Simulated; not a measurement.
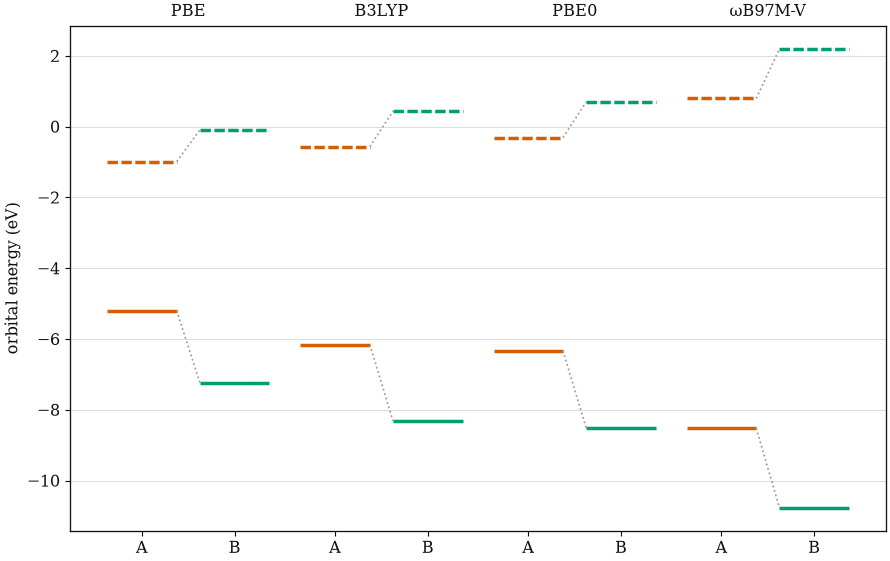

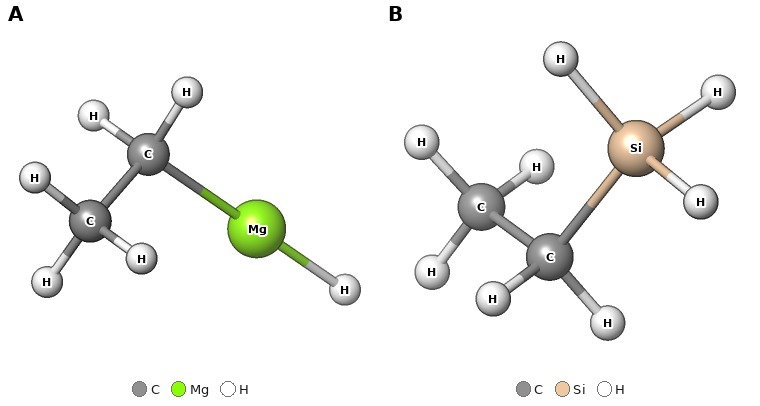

One change: A, C₂H₆Mg (SMILES C[CH2][MgH]), becomes B, C₂H₈Si (SMILES CC[SiH3]). MgH on C is replaced by SiH₃. HOMO (solid) and LUMO (dashed) computed in def2-TZVPP at PBE0-D4/def2-TZVP geometries, both minima by their frequencies, gas phase. Empty levels above zero depend strongly on the basis.

Q: What does the change do to HOMO and LUMO?

A: PBE: the HOMO falls by 2.04 eV, the LUMO rises by 0.89 eV, and the separation goes from 4.22 to 7.15 eV. B3LYP: the HOMO falls by 2.16 eV, the LUMO rises by 1.00 eV, and the separation goes from 5.60 to 8.76 eV. PBE0: the HOMO falls by 2.18 eV, the LUMO rises by 1.01 eV, and the separation goes from 6.03 to 9.22 eV. ωB97M-V: the HOMO falls by 2.24 eV, the LUMO rises by 1.40 eV, and the separation goes from 9.32 to 12.96 eV.

Q: Do the functionals agree on the effect?

A: They agree on the direction for both levels; the HOMO shift lies between −2.24 and −2.04 eV and the LUMO shift between 0.89 and 1.40 eV, while the separations themselves differ by up to 5.8 eV between functionals.
